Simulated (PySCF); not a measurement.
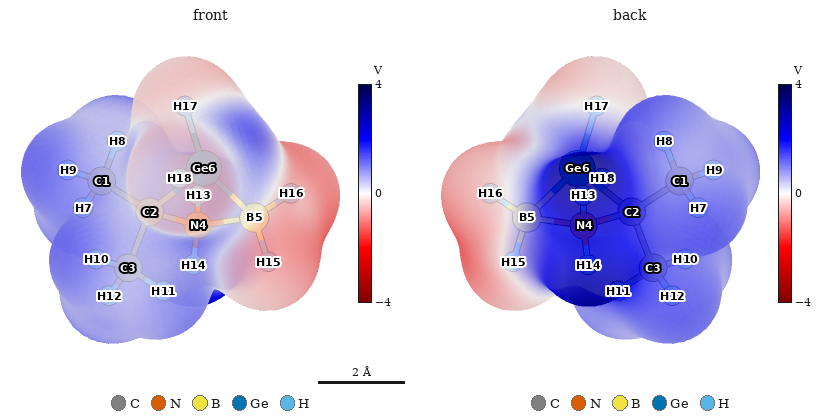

Figure. C₃H₁₂BGeN (SMILES C[C]1(C)[NH2+][BH2-][GeH2]1). The electrostatic potential painted on the density surface at 0.004 e/bohr³, seen from the front and from behind; the colour scale runs from red (negative) to blue (positive).

Geometry: GFN2-xTB.

Computed with CAM-B3LYP/def2-SVPD, SCF density, gas phase (PySCF).

```xyz
18

C    -1.2169    1.1357   -0.7545
C    -0.3386    0.1739    0.0244
C    -1.1802   -0.7285    0.9053
N     0.4299   -0.6967   -0.9306
B     1.8472   -0.8901   -0.1939
Ge    1.3805    0.8038    0.9382
H    -1.9588    0.6136   -1.3669
H    -0.6128    1.7722   -1.4026
H    -1.7464    1.7837   -0.0605
H    -1.6810   -0.1333    1.6649
H    -0.5488   -1.4553    1.4131
H    -1.9427   -1.2651    0.3320
H     0.5835   -0.1762   -1.7900
H    -0.0624   -1.5572   -1.1718
H     1.8452   -1.8743    0.4599
H     2.7441   -0.8042   -0.9586
H     1.4694    2.2652    0.4870
H     0.9801    1.0390    2.3930
```

Describe the electrostatic potential map.

The most negative region (about −1.2 V) lies over H16, the most positive (about +3.1 V) over H13 and H14.

Time and hardware: the TDDFT CAM-B3LYP/def2-SVPD run behind this (18 atoms in its input) needed 2.1 min of wall time on one thread of Arm Neoverse N1, with a peak memory of 1.1 GiB. The host was shared, so the time is rough.
